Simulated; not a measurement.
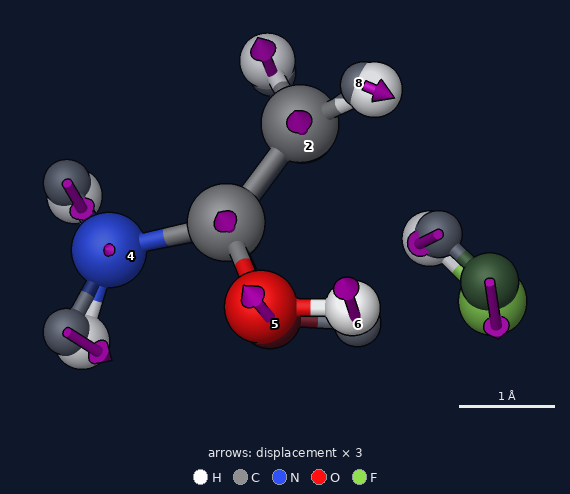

This is a relaxation of C2H6FNO (started from a transition state, displaced along its imaginary mode). The starting structure is drawn faded, the final one solid; purple arrows show the displacements, magnified 3 times. The two geometries are superimposed by the best rigid fit.

Style: ball-and-stick. Shown at a tilt.

Method: RKS PBE0-D4/def2-TZVP. Set-up: force threshold 0.005 eV/Å; at most 200 steps.

What did the optimiser do to the structure, and how much energy did it gain?

Over 15 geometry steps the energy falls by 1.660 eV. The largest force component goes from 16 to 0.0048 eV/Å. The largest moves after the best rigid fit, 0.34 Å, are those of H and F atoms. Largest moves by element: H 0.34 Å, F 0.34 Å, O 0.22 Å, C 0.14 Å, N 0.04 Å. Near-neighbour distances that change, for instance: F–H 0.766 → 0.957 Å, H–O 0.928 → 0.966 Å, C–H 1.099 → 1.082 Å, C–O 1.358 → 1.343 Å. Among the angles between lasting bonds that change: C–N–H 121.4° → 117.2°, H–N–H 120.6° → 117.1°, C–C–H 116.8° → 119.5°. The run took about 2.1 core-minutes on a shared host.
